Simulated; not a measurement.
# Cd/MoS₂/Cd, plane by plane

A film of MoS₂ between Cd on both sides, with empty space beyond the electrodes. The atoms were relaxed with PBE with D3(BJ) dispersion.

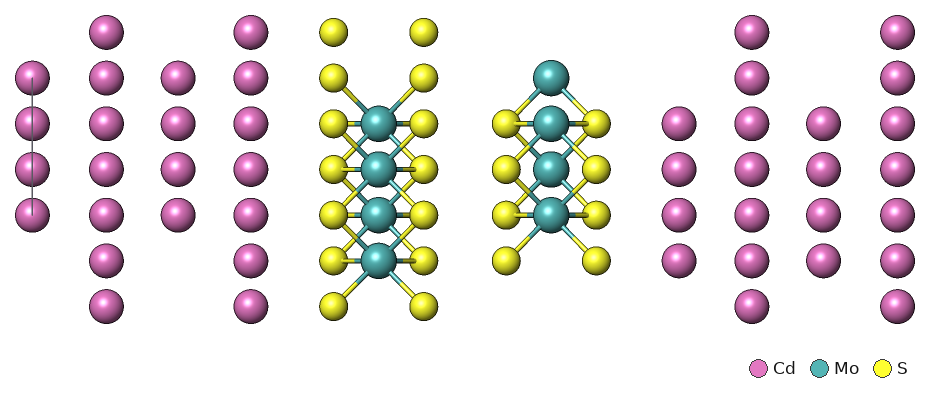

Left to right the picture shows four planes of Cd, six planes that each hold Mo or S, and four planes of Cd. From its first to its last plane the MoS₂ film measures 9.11 Å. On both sides the electrode's nearest plane stands 2.87 Å away. To share one net in the plane, the materials are stretched (+) or compressed (−) along the interface: Cd by +4.6 %.

| plane | atoms | distance to the next (Å) |
| --- | --- | --- |
| 1 | 1 Cd | 2.57 |
| 2 | 1 Cd | 2.49 |
| 3 | 1 Cd | 2.52 |
| 4 | 1 Cd | 2.87 |
| 5 | 1 S | 1.57 |
| 6 | 1 Mo | 1.56 |
| 7 | 1 S | 2.86 |
| 8 | 1 S | 1.56 |
| 9 | 1 Mo | 1.57 |
| 10 | 1 S | 2.87 |
| 11 | 1 Cd | 2.53 |
| 12 | 1 Cd | 2.49 |
| 13 | 1 Cd | 2.57 |
| 14 | 1 Cd |  |

Cost of the run (relaxation of atoms, PBE+D3(BJ), Cd4MoS2, 14 atoms, k-mesh 8×8×1, cutoff 420 eV): 90 s of wall time on 4 threads of Arm Neoverse V1, shared host.
